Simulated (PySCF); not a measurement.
**C₃H₁₃PSi₂: spin–spin coupling calculation**

System: C₃H₁₃PSi₂.
Method: LC-wPBE/pcSseg-1 indirect spin-spin coupling, non-relativistic, IEF-PCM cyclohexane (PySCF 2.14.0).

The geometry comes from this level: GFN2-xTB. It belongs to a series of runs on one base structure; here: solvent cyclohexane; LC-wPBE/pcSseg-1; aux def2-qzvpp-jkfit. Figures and captions count atoms from 1; the log counts them from 0 in places.

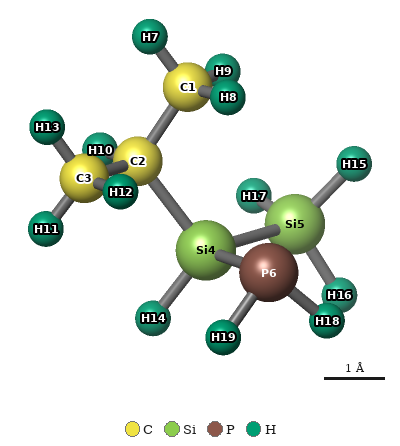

Fig. 1: The input geometry (ball-and-stick view, seen at a tilt; atoms are numbered from 1 in the order of the input).

Input file
```
{"job": {"kind": "j", "xc": "LC-wPBE", "basis": "pcSseg-1", "solvent": "cyclohexane", "scf": {"aux": "def2-qzvpp-jkfit"}}, "charge": 0, "multiplicity": 1}
C     -1.130481     1.457803     0.118278
C     -0.995602     0.057090    -0.469346
C     -2.096315    -0.847616     0.073545
Si     0.743656    -0.662535    -0.070248
Si     2.462052     0.753826    -0.746307
P      0.712921    -0.941695     2.172062
H     -2.124915     1.863177    -0.065797
H     -0.973758     1.426710     1.196596
H     -0.400083     2.137271    -0.318150
H     -1.111182     0.126200    -1.556027
H     -2.050333    -1.834388    -0.383283
H     -1.986140    -0.962700     1.152915
H     -3.081311    -0.424802    -0.122669
H      0.811837    -1.987773    -0.729270
H      2.508764     2.002344     0.018830
H      3.778181     0.128334    -0.598187
H      2.325734     1.123995    -2.155705
H      2.082639    -1.096244     2.288321
H      0.514531    -2.309745     2.134982
```

The first line tells a small driver script what to run in PySCF; the rest is the geometry in Å.

Launched with:
```bash
OMP_NUM_THREADS=1 python <driver script> task.json out
```

The program's output
```
final grid: 139240 points
cycle   1  E = -1042.0469938655  dE =  3.252e-01  |g| = 2.820e-01  |ddm| = 3.658e+00
cycle   2  E = -1042.0751053136  dE = -2.811e-02  |g| = 1.272e-01  |ddm| = 4.450e-01
cycle   3  E = -1042.0792804244  dE = -4.175e-03  |g| = 4.292e-02  |ddm| = 1.803e-01
cycle   4  E = -1042.0798716336  dE = -5.912e-04  |g| = 1.012e-02  |ddm| = 6.951e-02
cycle   5  E = -1042.0799086409  dE = -3.701e-05  |g| = 3.145e-03  |ddm| = 2.001e-02
cycle   6  E = -1042.0799127096  dE = -4.069e-06  |g| = 8.536e-04  |ddm| = 7.275e-03
cycle   7  E = -1042.0799131177  dE = -4.081e-07  |g| = 2.738e-04  |ddm| = 3.327e-03
cycle   8  E = -1042.0799131570  dE = -3.929e-08  |g| = 7.693e-05  |ddm| = 8.413e-04
cycle   9  E = -1042.0799131609  dE = -3.967e-09  |g| = 1.800e-05  |ddm| = 2.986e-04
cycle  10  E = -1042.0799131611  dE = -1.673e-10  |g| = 5.887e-06  |ddm| = 5.037e-05
converged SCF energy = -1042.0799131611

Indirect spin-spin couplings (Hz)
  i      j    bonds     total        FC       PSO       DSO        SD
  0 C    1 C    1     43.757    43.633    -0.107     0.230         -
  0 C    2 C    2     -1.332    -1.172    -0.177     0.017         -
  0 C    3 Si   2     -0.299    -0.497     0.142    -0.023     0.079
  0 C    4 Si   3     -0.856    -0.882     0.025    -0.011     0.012
  0 C    5 P    3      6.518     6.633    -0.158     0.020     0.023
  0 C    6 H    1    134.223   132.221     1.274     0.728         -
  0 C    7 H    1    132.111   130.059     1.249     0.803         -
  0 C    8 H    1    130.303   128.174     1.357     0.772         -
  0 C    9 H    2     -5.140    -5.199     0.127    -0.068         -
  0 C   10 H    3      9.504     9.568     0.352    -0.415         -
  0 C   11 H    3      1.727     1.681    -0.020     0.067         -
  0 C   12 H    3      3.359     3.321    -0.018     0.056         -
  0 C   13 H    3      4.466     4.652     0.180    -0.366         -
  0 C   14 H    4      0.356     0.291    -0.079     0.145         -
  0 C   15 H    4      0.174     0.313     0.110    -0.249         -
  0 C   18 H    4      0.341     0.464     0.119    -0.242         -
  1 C    2 C    1     44.351    44.312    -0.189     0.228         -
  1 C    3 Si   1    -63.245   -62.984     1.795    -0.132    -1.923
  1 C    4 Si   2     -1.773    -1.891     0.063    -0.003     0.059
  1 C    5 P    2     13.919    13.101     0.492     0.022     0.304
  1 C    6 H    2     -4.108    -4.243     0.204    -0.069         -
  1 C    7 H    2     -4.021    -4.221     0.180     0.020         -
  1 C    8 H    2     -2.528    -2.655     0.143    -0.016         -
  1 C    9 H    1    138.283   135.896     1.266     1.120         -
  1 C   10 H    2     -2.924    -3.030     0.145    -0.039         -
  1 C   11 H    2     -3.944    -4.131     0.169     0.018         -
  1 C   12 H    2     -4.259    -4.387     0.202    -0.074         -
  1 C   13 H    2      2.100     2.198    -0.087    -0.011         -
  1 C   14 H    3     -0.617    -0.581    -0.005    -0.031         -
  1 C   15 H    3      4.252     4.444     0.087    -0.280         -
  1 C   16 H    3     -0.212    -0.221    -0.046     0.054         -
  1 C   17 H    3      4.116     4.328     0.117    -0.328         -
  1 C   18 H    3     -0.213    -0.150     0.042    -0.105         -
  2 C    3 Si   2      1.083     0.797     0.205    -0.020     0.100
  2 C    4 Si   3     -3.498    -3.468    -0.027     0.039    -0.041
  2 C    5 P    3      7.951     7.871     0.054     0.031    -0.005
  2 C    6 H    3      3.267     3.232    -0.023     0.059         -
  2 C    7 H    3      1.703     1.664    -0.018     0.058         -
  2 C    8 H    3      9.488     9.551     0.343    -0.406         -
  2 C    9 H    2     -4.964    -5.016     0.129    -0.077         -
  2 C   10 H    1    130.784   128.728     1.329     0.727         -
  2 C   11 H    1    130.661   128.561     1.299     0.800         -
  2 C   12 H    1    135.342   133.373     1.256     0.714         -
  2 C   13 H    3      0.815     0.781    -0.021     0.055         -
  2 C   15 H    4      0.374     0.488     0.120    -0.233         -
  2 C   16 H    4     -0.272    -0.215     0.096    -0.153         -
  2 C   17 H    4      1.213     1.387     0.148    -0.321         -
  3 Si   4 Si   1     94.236    92.171    -1.241     0.047     3.260
  3 Si   5 P    1      7.232    15.216     4.183    -0.095   -12.072
  3 Si   6 H    3    -14.768   -14.715    -0.244     0.241    -0.051
  3 Si   7 H    3     -3.457    -3.453     0.070    -0.110     0.035
  3 Si   8 H    3     -1.623    -1.654     0.084    -0.088     0.036
  3 Si   9 H    2      6.039     6.039     0.191    -0.012    -0.178
  3 Si  10 H    3     -1.529    -1.615     0.103    -0.077     0.059
  3 Si  11 H    3     -3.327    -3.386     0.090    -0.093     0.061
  3 Si  12 H    3    -14.237   -14.194    -0.240     0.242    -0.045
  3 Si  13 H    1   -181.844  -181.979     0.712    -0.381    -0.195
  3 Si  14 H    2     -2.061    -2.088     0.020     0.091    -0.084
  3 Si  15 H    2     -2.069    -2.106     0.028     0.087    -0.077
  3 Si  16 H    2     -2.205    -2.234     0.019     0.083    -0.073
  3 Si  17 H    2      6.939     6.944     0.136    -0.039    -0.101
  3 Si  18 H    2      7.625     7.536     0.194    -0.024    -0.081
  4 Si   5 P    2     -4.203    -4.943     0.233     0.015     0.492
  4 Si   6 H    4      0.309     0.270    -0.134     0.147     0.026
  4 Si   7 H    4      0.243     0.210    -0.006     0.007     0.032
  4 Si   9 H    3      0.055     0.030    -0.006    -0.007     0.039
  4 Si  10 H    4     -0.303    -0.317    -0.088     0.144    -0.042
  4 Si  12 H    4     -2.869    -2.909    -0.129     0.168     0.000
  4 Si  13 H    2     -5.923    -6.005     0.019     0.118    -0.055
  4 Si  14 H    1   -180.555  -180.553     0.431    -0.193    -0.240
  4 Si  15 H    1   -180.040  -180.047     0.422    -0.178    -0.237
  4 Si  16 H    1   -179.894  -179.896     0.428    -0.182    -0.243
  4 Si  17 H    3     -2.910    -2.891     0.033    -0.101     0.049
  4 Si  18 H    3     -5.101    -5.229    -0.076     0.192     0.011
  5 P    6 H    4     -1.014    -0.863     0.162    -0.293    -0.020
  5 P    7 H    4     -2.492    -2.351    -0.645     0.508    -0.005
  5 P    8 H    4     -0.869    -0.765     0.048    -0.131    -0.022
  5 P    9 H    3      4.247     4.551     0.260    -0.520    -0.044
  5 P   10 H    4     -0.746    -0.883     0.314    -0.069    -0.108
  5 P   11 H    4     -2.878    -3.144    -0.074     0.578    -0.238
  5 P   12 H    4     -0.638    -0.566     0.338    -0.306    -0.103
  5 P   13 H    2     -5.236    -4.705    -0.090    -0.248    -0.194
  5 P   14 H    3      0.451     0.456     0.106     0.010    -0.122
  5 P   15 H    3     -0.766    -0.722     0.179    -0.103    -0.121
  5 P   16 H    3      5.399     5.644     0.190    -0.457     0.022
  5 P   17 H    1    157.812   150.039     7.511     0.463    -0.201
  5 P   18 H    1    142.721   135.585     6.945     0.455    -0.265
  6 H    7 H    2    -14.270   -14.369     2.314    -2.214         -
  6 H    8 H    2    -14.074   -14.135     2.393    -2.331         -
  6 H    9 H    3      2.966     2.898     0.354    -0.286         -
  6 H   10 H    4     -0.331    -0.174     1.276    -1.433         -
  6 H   13 H    4      2.532     2.939     1.001    -1.408         -
  6 H   15 H    5     -0.591    -0.143     0.696    -1.144         -
  6 H   17 H    5     -0.497    -0.033     0.790    -1.254         -
  6 H   18 H    5     -0.365    -0.004     0.715    -1.076         -
  7 H    8 H    2    -13.574   -13.776     2.307    -2.105         -
  7 H    9 H    3     11.743    11.935     2.346    -2.538         -
  7 H   10 H    4     -0.445    -0.294     1.310    -1.461         -
  7 H   11 H    4      0.161    -0.265    -1.139     1.566         -
  7 H   13 H    4     -0.638     0.078     0.764    -1.479         -
  7 H   14 H    5      0.258    -0.030    -0.347     0.635         -
  7 H   15 H    5     -0.511    -0.040     0.369    -0.840         -
  7 H   16 H    5     -0.195     0.051     0.423    -0.669         -
  7 H   17 H    5     -0.720    -0.185     0.136    -0.671         -
  7 H   18 H    5     -0.500     0.085     0.225    -0.810         -
  8 H    9 H    3      2.545     2.350     0.169     0.026         -
  8 H   10 H    4      1.996     2.178     1.511    -1.693         -
  8 H   11 H    4     -0.399    -0.270     1.296    -1.425         -
  8 H   12 H    4     -0.339    -0.202     1.245    -1.383         -
  8 H   13 H    4     -0.245     0.407     0.706    -1.357         -
  8 H   14 H    5      0.726     0.117    -1.135     1.744         -
  8 H   15 H    5     -0.640     0.008     0.291    -0.939         -
  8 H   16 H    5      0.207    -0.016    -0.654     0.877         -
  8 H   17 H    5     -0.319     0.034     0.327    -0.680         -
  8 H   18 H    5     -0.639    -0.085     0.714    -1.268         -
  9 H   10 H    3      2.458     2.312     0.226    -0.081         -
  9 H   11 H    3     11.467    11.664     2.345    -2.543         -
  9 H   12 H    3      2.972     2.907     0.344    -0.279         -
  9 H   13 H    3      0.615     0.560    -0.049     0.104         -
  9 H   15 H    4     -0.925    -0.359     0.437    -1.004         -
  9 H   16 H    4      0.202    -0.067    -0.506     0.776         -
  9 H   17 H    4     -0.909    -0.271     0.838    -1.476         -
  9 H   18 H    4     -0.784    -0.401     0.738    -1.121         -
 10 H   11 H    2    -13.688   -13.843     2.338    -2.183         -
 10 H   12 H    2    -14.091   -14.093     2.449    -2.447         -
 10 H   13 H    4      0.345    -0.150    -0.866     1.362         -
 10 H   14 H    5     -0.326     0.009     0.547    -0.881         -
 10 H   15 H    5     -0.291     0.065     0.369    -0.725         -
 10 H   16 H    5     -0.183    -0.008     0.299    -0.474         -
 10 H   17 H    5     -0.680    -0.123     0.542    -1.100         -
 10 H   18 H    5      0.270    -0.012    -0.368     0.650         -
 11 H   12 H    2    -14.148   -14.244     2.321    -2.225         -
 11 H   13 H    4     -0.297    -0.209     0.178    -0.267         -
 11 H   14 H    5     -0.239    -0.023     0.300    -0.516         -
 11 H   15 H    5     -0.383     0.036     0.416    -0.836         -
 11 H   16 H    5     -0.271     0.041     0.526    -0.839         -
 11 H   17 H    5     -1.086    -0.195     0.477    -1.368         -
 11 H   18 H    5      0.645     0.254    -0.887     1.278         -
 12 H   13 H    4     -0.577    -0.426     0.912    -1.063         -
 12 H   14 H    5     -0.342    -0.164     0.524    -0.702         -
 12 H   15 H    5      0.570     0.932     0.603    -0.965         -
 12 H   16 H    5     -0.323    -0.185     0.460    -0.598         -
 12 H   17 H    5     -0.751    -0.208     0.857    -1.400         -
 13 H   14 H    3      7.965     9.011     0.740    -1.786         -
 13 H   15 H    3     -0.827    -0.690     0.072    -0.210         -
 13 H   16 H    3     -1.174    -0.918     0.164    -0.420         -
 13 H   17 H    3     -0.486    -0.224     0.131    -0.393         -
 13 H   18 H    3      7.982     7.464    -0.489     1.007         -
 14 H   15 H    2     -7.618    -6.651     0.812    -1.779         -
 14 H   16 H    2     -7.333    -6.335     0.808    -1.806         -
 14 H   18 H    4     -0.952    -0.326     0.511    -1.137         -
 15 H   16 H    2     -7.583    -6.582     0.852    -1.853         -
 15 H   17 H    4      0.237    -0.258    -0.466     0.961         -
 15 H   18 H    4     -0.353    -0.055     0.225    -0.523         -
 16 H   18 H    4      0.443     1.061     0.510    -1.128         -
 17 H   18 H    2    -14.289   -14.277     0.689    -0.701         -
```

Key numbers

- outcome: converged
- total energy: −1042.079913 hartree
- HOMO: −9.91 eV
- LUMO: 2.08 eV
- dipole moment: 1.13 D
- hardware: 1 CPU thread, shared host
- wall time: 52 s
- peak memory: 0.99 GiB

Settings chosen away from the usual ones: solvent cyclohexane; LC-wPBE/pcSseg-1; aux def2-qzvpp-jkfit.

Hardware: one thread of Arm Neoverse V2. The machine was shared with other jobs.
